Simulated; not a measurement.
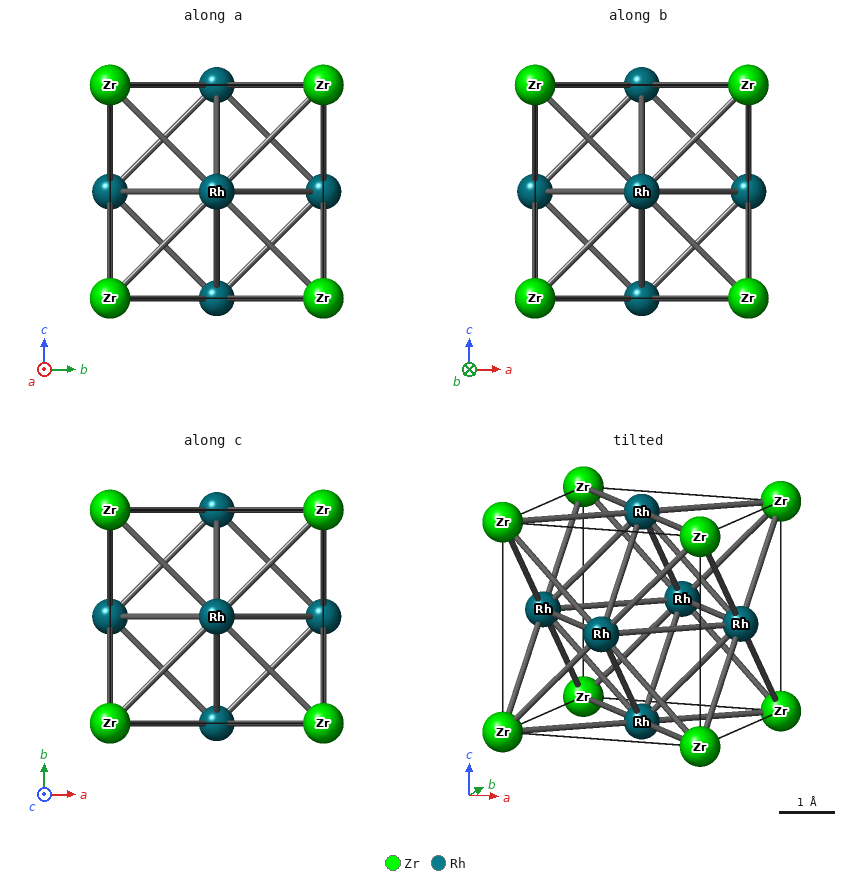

Ball-and-stick representation of a periodic structure, projected along the a axis, along the b axis, along the c axis and slightly off an axis. The wireframe shows the conventional unit cell.

Lattice parameters: a = 3.9200 Å, b = 3.9200 Å, c = 3.9200 Å, α = 90.000°, β = 90.000°, γ = 90.000°.

Reconstruct the structure as a CIF in P1 with every atom of the cell.

Answer.
```cif
data_structure
_symmetry_space_group_name_H-M 'P 1'
_symmetry_Int_Tables_number 1
_cell_length_a 3.9200
_cell_length_b 3.9200
_cell_length_c 3.9200
_cell_angle_alpha 90.000
_cell_angle_beta 90.000
_cell_angle_gamma 90.000
_cell_volume 60.24
loop_
_atom_site_label
_atom_site_type_symbol
_atom_site_fract_x
_atom_site_fract_y
_atom_site_fract_z
_atom_site_occupancy
Zr1 Zr 0.0000 0.0000 0.0000 1
Rh1 Rh 0.0000 0.5000 0.5000 1
Rh2 Rh 0.5000 0.5000 0.0000 1
Rh3 Rh 0.5000 0.0000 0.5000 1
```

Origin of the cell: a structure type known for this compound. Earlier steps of the study may have refined or changed the cell and positions. It went into a calculation with the program.

Timing: a run of the PBEsol single point behind this (4 atoms in its input) took 1.9 s on 4 threads of Intel Xeon at 2.7 GHz, with a peak memory of 0.45 GiB. The command was `dft run input.yaml --threads 4 --pin off --max-ram 9216MiB --backend cpu --events-out ev --progress --plain --runs-dir out`. The host was shared with other jobs. The program was a development build.
